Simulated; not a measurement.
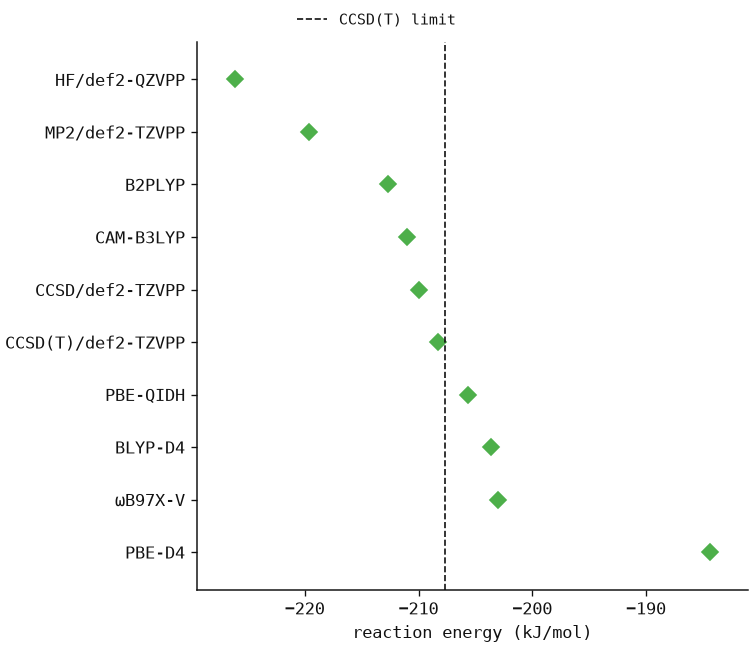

Electronic reaction energy of AlBH₃F (F[BH][AlH2]) + SiH₄O₂ (O[SiH2]O) → AlSiH₅O₂ (O[SiH2][O][AlH2]) + BH₂F (BF) (SMILES in brackets) at several levels (functionals in def2-TZVPP unless a basis is named), isolated molecules at PBE0-D4 triple-zeta geometries, minima by their frequencies, no zero-point or thermal terms. The line is frozen-core CCSD(T) at the basis limit (MP2 extrapolated from triple and quadruple zeta, plus CCSD(T) less MP2 in a smaller set). B2PLYP and PBE-QIDH hold a correlation term that converges slowly with the basis, so part of the distance to the limit is basis error. No dispersion term is added to B2PLYP, CAM-B3LYP and PBE-QIDH. The distance of MP2/def2-TZVPP, CCSD/def2-TZVPP and CCSD(T)/def2-TZVPP to the limit includes basis error.

### Which level comes closest to the line (CCSD(T) limit), and which misses most?

Closest CCSD(T)/def2-TZVPP (−208.2 kJ/mol), against −207.7 kJ/mol; farthest PBE-D4 (−184.4 kJ/mol).

### Give the values.

```tsv
level	kJ/mol	less CCSD(T) limit
HF/def2-QZVPP	−226.2	−18.5
MP2/def2-TZVPP	−219.7	−12.0
B2PLYP	−212.7	−5.0
CAM-B3LYP	−211.0	−3.3
CCSD/def2-TZVPP	−209.9	−2.2
CCSD(T)/def2-TZVPP	−208.2	−0.5
PBE-QIDH	−205.7	2.1
BLYP-D4	−203.6	4.1
ωB97X-V	−203.0	4.7
PBE-D4	−184.4	23.3
CCSD(T) limit	−207.7	0.0
```

Caveats: one conformer of each flexible molecule.
